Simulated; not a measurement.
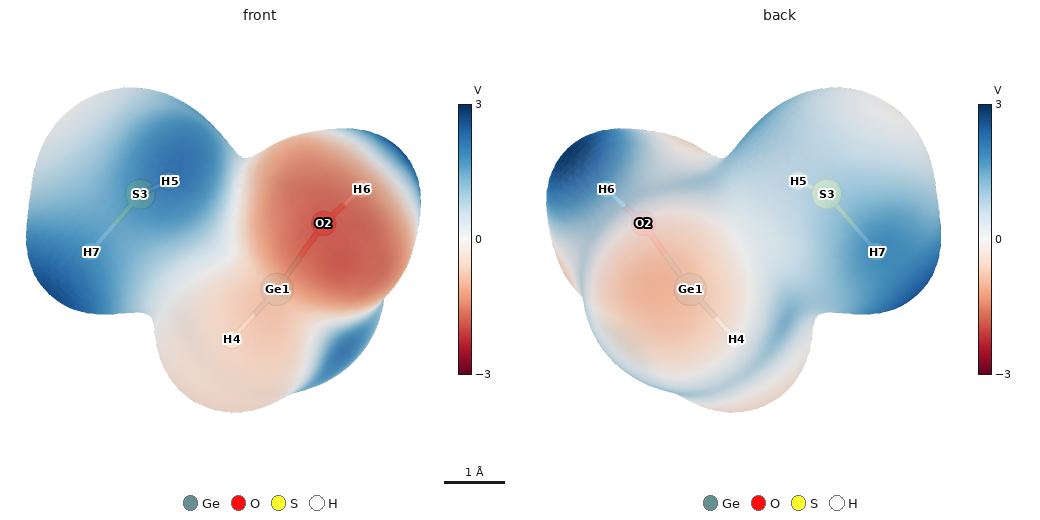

The picture shows: GeH2O···H2S. The molecular electrostatic potential painted on the density surface at 0.004 e/bohr³, seen from the front and from behind; red is negative and blue positive.

Geometry: r2SCAN-D4/def2-TZVP.

Level of theory: isolated molecule in a Gaussian basis; Kohn-Sham density functional theory, functional PBE0.

```xyz
7

Ge   -0.2360   -1.4057    0.3458
O     0.3539   -0.9416   -1.3192
S    -1.1114    1.2275    0.6335
H     1.0715   -0.8054    1.0494
H    -0.1098    1.4684   -0.2313
H    -0.2464   -1.2996   -1.9825
H    -0.3487    1.5403    1.6951
```

Which sites attract a positive test charge, and which a negative one?

Answer. A positive charge is drawn to the negative regions and a negative charge to the positive ones. The most negative region (about −1.9 V) lies over O2, the most positive (about +2.9 V) over H6. O2 is a likely acceptor of a hydrogen bond.

Cost: the run behind this (7 atoms in its input) took 4.8 s on 2 threads of Intel Xeon Platinum 8259CL (Skylake/Cascade Lake). The host was shared, so the time is rough. The program was a development build.
